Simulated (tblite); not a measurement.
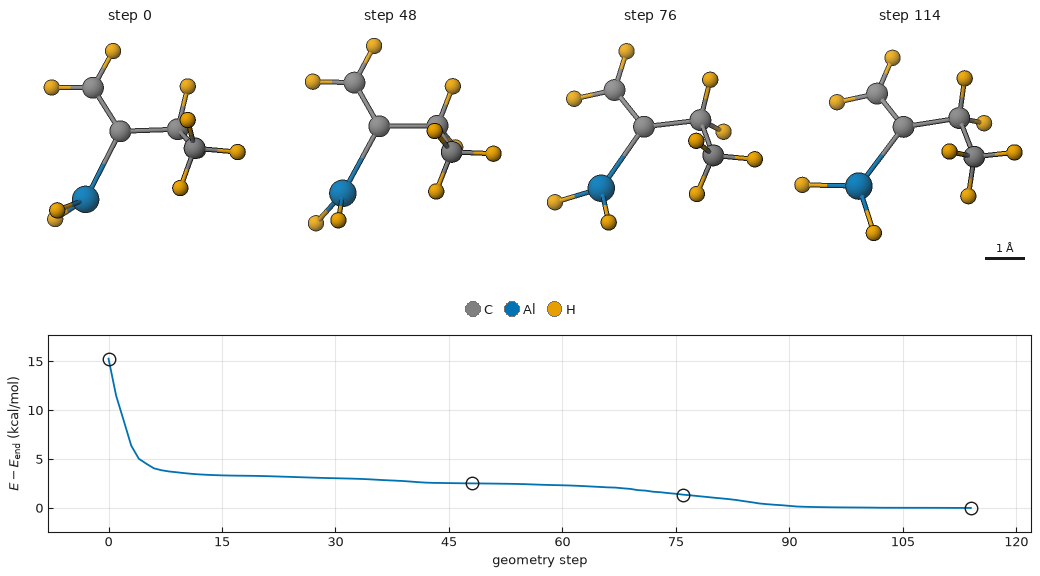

Frames of a relaxation of C$_{4}$H$_{9}$Al, marked on the history of the run. A ball-and-stick model, seen at a tilt.

Theory: GFN2-xTB geometry optimisation, gas phase (tblite). 

What happens along the run?

Answer. The atom that moves furthest after the best rigid fit is an H atom (1.68 Å). Largest moves by element: H 1.68 Å, C 0.56 Å, Al 0.55 Å. Some distances before and after: Al–H 1.620 → 1.553 Å, Al–H 1.597 → 1.552 Å, C–H 1.138 → 1.094 Å, C–H 1.117 → 1.088 Å. Among the angles between lasting bonds that change: C–Al–H 115.2° → 127.8°, C–C–Al 121.1° → 110.7°, Al–C–C 118.3° → 126.5°. Among other motions, groups turn about C–C by about 50°. Over 114 geometry steps the energy falls by 15.3 kcal/mol. Cost: 0.97 s on 1 thread of Arm Neoverse N1, with other jobs on the host. From step 0 to 48: an H atom moves most (0.61 Å), energy −12.8 kcal/mol. From step 48 to 76: an H atom moves most (0.84 Å), energy −1.16 kcal/mol. From step 76 to 114: an H atom moves most (0.76 Å), energy −1.36 kcal/mol.
